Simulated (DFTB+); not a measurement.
## Run report: CH4B2, energy and gradient calculation

CH4B2, SMILES B1BC1, computed with GFN1-xTB, R-SCC, dispersion built in, COSMO solvent water (DFTB+ 25.1).

The geometry comes from this level: GFN2-xTB.

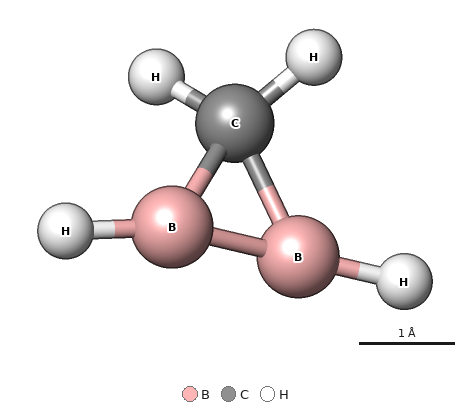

Figure 1. The input geometry (ball-and-stick view, seen at a tilt). Bond lengths as drawn: B–B 1.52 Å, B–C 1.57 Å, B–H 1.16 Å and C–H 1.08 Å.

Input file (dftb_in.hsd):
```
Geometry = xyzFormat {
  <<< "input.xyz"
}

Hamiltonian = xTB {
  Method = "GFN1-xTB"
  Solvation = Cosmo {
    Solvent = fromName {
      "water"
    }
    RadiiScaling = {
      B = 1.1
      C = 1.1
      H = 1.1
    }
    AngularGrid = 50
    FreeEnergyShift [kcal/mol] = 0.0
    Solver = DomainDecomposition {
      MaxMoment = 10
      Accuracy = 1e-08
    }
  }
}

Analysis = {
  PrintForces = Yes
}

Options = {
  WriteResultsTag = Yes
}

ParserOptions = {
  ParserVersion = 14
}
```

File input.xyz:
```
7

B     -0.884190    -0.280930    -0.499540
B      0.232010     0.732960    -0.720900
C      0.287620    -0.203040     0.541150
H     -1.931090    -0.747840    -0.311500
H      1.130130     1.309340    -1.179840
H     -0.174870    -0.375910     1.506860
H      1.340390    -0.434570     0.663760
```

Run as:
```bash
dftb+ > output.log
```

The program's output:
```
|  DFTB+ development version (commit: a23bfb2)

Reading input file 'dftb_in.hsd'
Parser version: 14

--------------------------------------------------------------------------------

Processed input in HSD format written to 'dftb_pin.hsd'

Starting initialization...
--------------------------------------------------------------------------------
OpenMP threads:              1
Chosen random seed:          572294522
Current stacksize:           unlimited
Mode:                        Static calculation
Self consistent charges:     Yes
SCC-tolerance:                 0.100000E-04
Max. scc iterations:                    100
Shell resolved Hubbard:      Yes
Spin polarisation:           No
Nr. of up electrons:             7.000000
Nr. of down electrons:           7.000000
Periodic boundaries:         No
Electronic solver:           Relatively robust
Mixer:                       Broyden mixer
Mixing parameter:                  0.200000
Nr. of chrg. vec. in memory:            100
Max. SCC-cycles:                        100
tblite library version:      0.3.0
-> parametrization:          GFN1-xTB
-> repulsion:                Yes
-> dispersion:               Yes
-> halogen bonding:          Yes
-> electrostatics:           Yes
   -> isotropic:             Yes
   -> anisotropic:           No
   -> third-order:           Yes
Electronic temperature:              0.950045E-03 H      0.258520E-01 eV
Initial charges:             Set automatically (system chrg:   0.000E+00)
Included shells:             B:  s, p
                             C:  s, p
                             H:  s, s2
Solvation:                   conductor like screening model
Dielectric constant:           7.850000E+01
Free energy shift:             0.000000E+00 H      0.000000E+00 eV
Grid points:                   3.500000E+02 total            50 per atom
Solver:                      domain decomposition
SASA model:                  No
Solvated fields rescaled:    Yes
Extra options:
                             Mulliken analysis
                             Force calculation
Force type                   original

--------------------------------------------------------------------------------

***  Geometry step: 0

 iSCC Total electronic   Diff electronic      SCC error
    1   -0.70974164E+01    0.00000000E+00    0.11874630E+01
    2   -0.70979581E+01   -0.70974164E+01    0.91558548E+00
    3   -0.70979846E+01   -0.54166382E-03    0.50149941E-01
    4   -0.70981601E+01   -0.26545596E-04    0.18351553E-01
    5   -0.70981778E+01   -0.17550092E-03    0.39128747E-02
    6   -0.70981788E+01   -0.17678212E-04    0.44498278E-03
    7   -0.70981788E+01   -0.97452539E-06    0.53465157E-03
    8   -0.70981788E+01    0.34837644E-08    0.78422209E-05

Total Energy:                       -6.9719331161 H         -189.7160 eV
Extrapolated to 0K:                 -6.9719331161 H         -189.7160 eV
Total Mermin free energy:           -6.9719331161 H         -189.7160 eV
Force related energy:               -6.9719331161 H         -189.7160 eV

Cavity information written to dftbp.cosmo

--------------------------------------------------------------------------------
--------------------------------------------------------------------------------
SCC                                    +       0.06 ( 87.7%)       0.07 ( 89.2%)
--------------------------------------------------------------------------------
Missing                                +       0.01 ( 12.3%)       0.01 ( 10.8%)
Total                                  =       0.07 (100.0%)       0.07 (100.0%)
--------------------------------------------------------------------------------
```

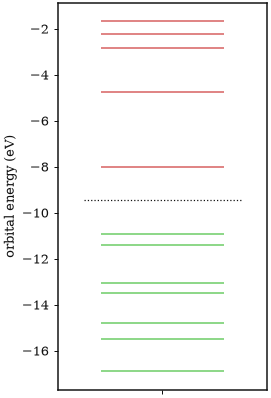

Figure 2. Orbital energies near the frontier; the dotted line parts filled from empty levels, and levels within 0.02 eV of each other stand side by side. Highest filled −10.92 eV, lowest empty −7.99 eV, 2.93 eV apart.

Key numbers:

| quantity | value |
| --- | --- |
| outcome | converged |
| Mermin free energy | −6.971933 hartree |
| solvation energy | −0.000658 hartree |
| basis functions | 20 |
| largest force | 0.691 eV/Å |
| HOMO | −10.92 eV |
| LUMO | −7.99 eV |
| dipole moment | 2.24 D |
| hardware | 1 thread of Intel Xeon (Sapphire Rapids), 64 GiB of memory available, shared host |
| peak memory | 0.072 GiB |

Remarks:

Settings chosen away from the usual ones: angular_grid.

Run time: the DFTB+ run behind this (7 atoms in its input) needed 0.12 s (wall time) on one thread of Intel Xeon Platinum 8488C (Sapphire Rapids). The machine was shared, so the time is rough.
